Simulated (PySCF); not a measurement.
Input file:

```
{"job": {"kind": "nmr", "xc": "PBE0", "basis": "pcSseg-1"}, "charge": 0, "multiplicity": 1}
C      4.199989     0.131652    -0.427644
C      2.955870    -0.437883     0.239438
Si     1.336597     0.134162    -0.604403
Si    -0.375600    -0.931627     0.543890
C     -2.017350     0.040161     0.140049
C     -3.265089    -0.682666     0.623180
C     -1.913237     1.425934     0.778082
C     -1.949525     0.132599    -1.325797
O     -1.059041     0.683214    -1.938230
H      5.107301    -0.211377     0.068016
H      4.186635     1.218645    -0.394763
H      4.246310    -0.172984    -1.470628
H      3.016333    -1.527991     0.227405
H      2.954891    -0.146595     1.291275
H      1.454002    -0.252184    -2.013498
H      1.316520     1.600773    -0.505812
H     -0.376397    -0.976815     2.017065
H     -0.660376    -2.322081     0.144943
H     -4.164372    -0.116291     0.378847
H     -3.231488    -0.811441     1.702540
H     -3.344392    -1.666882     0.166715
H     -2.833966     1.985756     0.608973
H     -1.758904     1.343906     1.851930
H     -1.090190     1.987577     0.344464
H     -2.745457    -0.403417    -1.879515
```

Command:

```sh
OMP_NUM_THREADS=1 python probes_run.py task.json out
```

Geometry: GFN2-xTB.

Computed with PBE0/pcSseg-1, SCF density, gas phase, non-relativistic (PySCF).

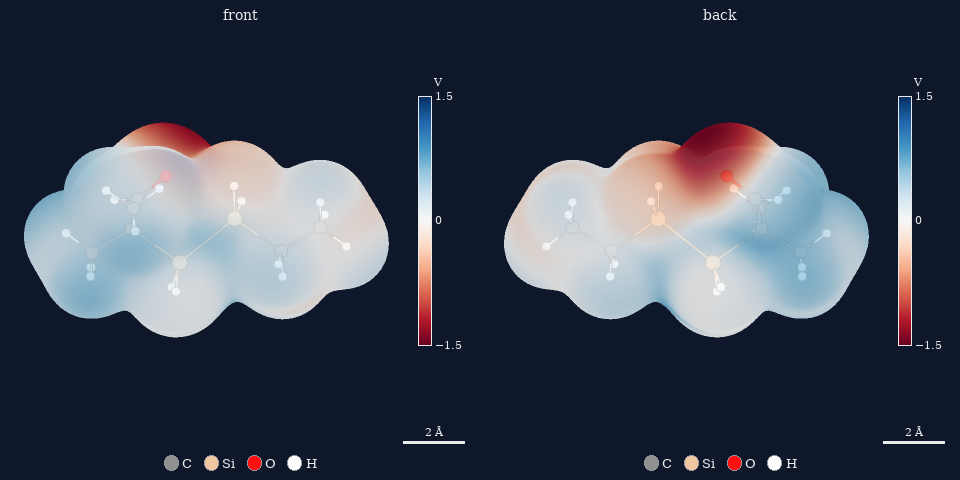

C6H16OSi2 (SMILES CC[SiH2][SiH2]C(C)(C)C=O). The electrostatic potential painted on the density surface at 0.001 e/bohr³, seen from the front and from behind; red is negative and blue positive.

Where is the surface potential most negative and most positive?

The most negative region (about −1.4 V) lies over O9, the most positive (about +0.7 V) over Si4, C8, H19 and H25. O9 is a likely acceptor of a hydrogen bond.

Cost: the PBE0/pcSseg-1 NMR shielding run behind this (25 atoms in its input) took 3.4 min (wall time) on one thread of Intel Xeon at 2.5 GHz, with a peak memory of 1.1 GiB. The host was shared with other jobs, which can slow a run.
